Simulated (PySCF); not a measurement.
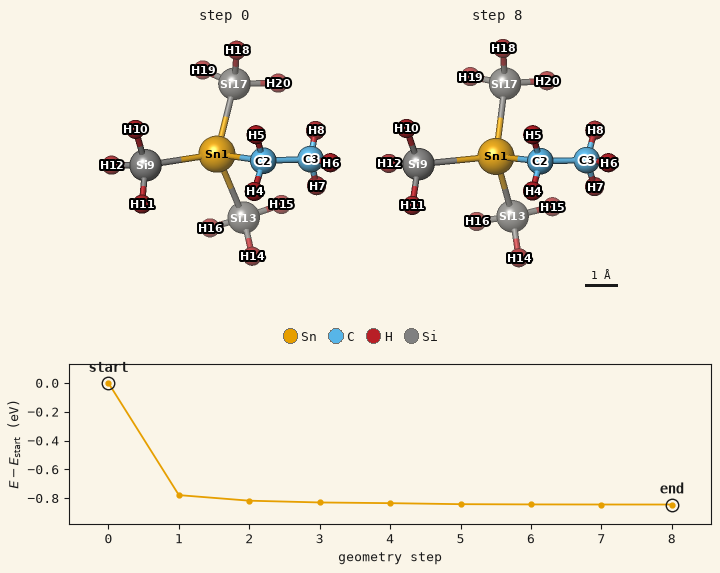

First and last geometry of a relaxation of C2H14Si3Sn, with the history of the run. Style: ball-and-stick. Shown face on.

The start comes from GFN2-xTB. Its atoms were then displaced at random by about 0.03 Å.

These are results of PBE0-D3(BJ)/def2-SVP geometry optimisation, gas phase (PySCF 2.14.0, density-fitted response routines), not measurements. 

Q: What do the curves and the structures tell?

A: It converged. The largest move after the best rigid fit is that of H12, 0.30 Å. Largest moves by element: H 0.30 Å, Sn 0.22 Å, C 0.17 Å, Si 0.16 Å. Near-neighbour distances that change, for instance: Sn1–Si13 2.735 → 2.573 Å, C3–H8 1.009 → 1.102 Å, Si13–H15 1.404 → 1.497 Å, Sn1–Si9 2.488 → 2.569 Å. Among the angles between lasting bonds that change: Si9–Sn1–Si17 119.6° → 109.1°, H7–C3–H8 115.8° → 107.2°, C2–Sn1–Si13 100.8° → 108.7°. The energy falls by 0.844 eV in 8 geometry steps.

```json
{"step": "0", "E − E(0), eV": "0.0000"}
{"step": "1", "E − E(0), eV": "-0.7785"}
{"step": "2", "E − E(0), eV": "-0.8172"}
{"step": "3", "E − E(0), eV": "-0.8295"}
{"step": "4", "E − E(0), eV": "-0.8344"}
{"step": "5", "E − E(0), eV": "-0.8414"}
{"step": "6", "E − E(0), eV": "-0.8430"}
{"step": "7", "E − E(0), eV": "-0.8437"}
{"step": "8", "E − E(0), eV": "-0.8439"}
```

Cost: the PBE0-D3(BJ)/def2-SVP geometry optimisation behind this (20 atoms in its input) took 3.7 min (wall time) on one thread of Intel Xeon at 2.7 GHz, with a peak memory of 0.79 GiB. The host was shared, so the time is rough.
